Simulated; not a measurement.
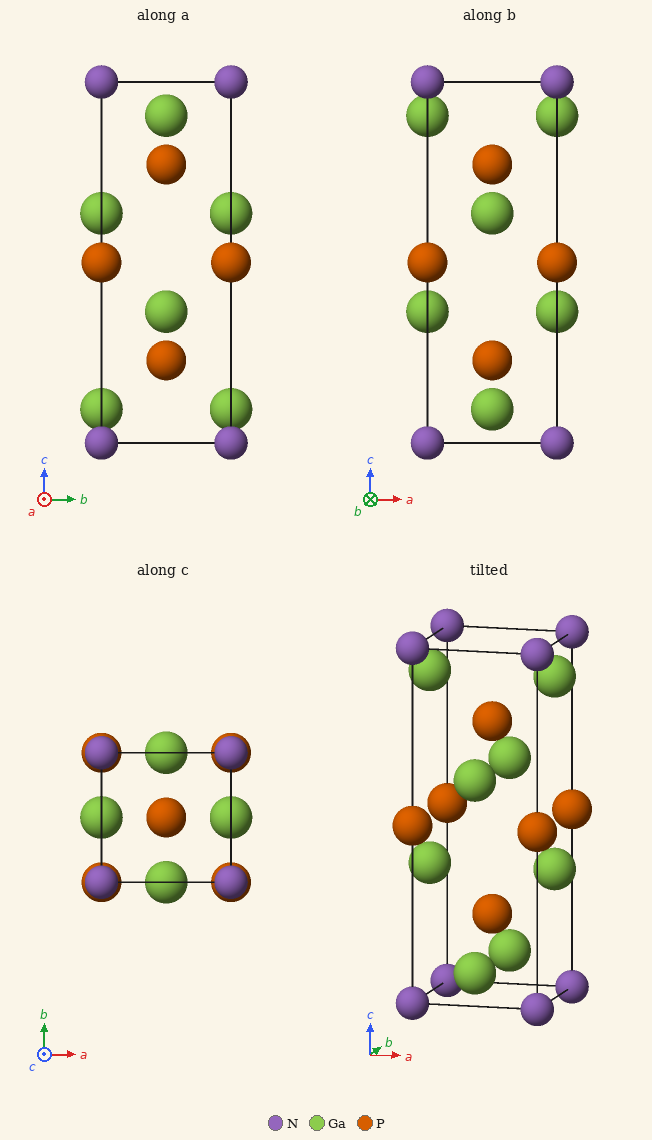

Structure drawing (spheres-only), viewed along the a axis, along the b axis, along the c axis and slightly off an axis. The conventional unit cell is drawn as a box.

Lattice parameters: a = 3.7051 Å, b = 3.7051 Å, c = 10.3239 Å, α = 90.000°, β = 90.000°, γ = 90.000°.

Question: Record the structure as a CIF with its space group and independent sites, with free fractional coordinates to two decimals.

Answer:
```cif
data_structure
_symmetry_space_group_name_H-M 'P -4 m 2'
_symmetry_Int_Tables_number 115
_cell_length_a 3.7051
_cell_length_b 3.7051
_cell_length_c 10.3239
_cell_angle_alpha 90.000
_cell_angle_beta 90.000
_cell_angle_gamma 90.000
_cell_volume 141.73
loop_
_atom_site_label
_atom_site_type_symbol
_atom_site_symmetry_multiplicity
_atom_site_Wyckoff_symbol
_atom_site_fract_x
_atom_site_fract_y
_atom_site_fract_z
_atom_site_occupancy
N1 N 1 a 0.00 0.00 0.00 1
Ga1 Ga 2 g 0.00 0.50 0.91 1
P1 P 2 f 0.50 0.50 0.77 1
Ga2 Ga 2 g 0.50 0.00 0.64 1
P2 P 1 d 0.00 0.00 0.50 1
```

The initial geometry was a structure type filled with these elements by a generator (whether the compound takes this form wasn't checked). Earlier steps of the study, as a rule a relaxation of our own, may have changed the cell and positions, so they can lie some per cent off the listed ones. It was run through an electronic-structure code as a DFT input.
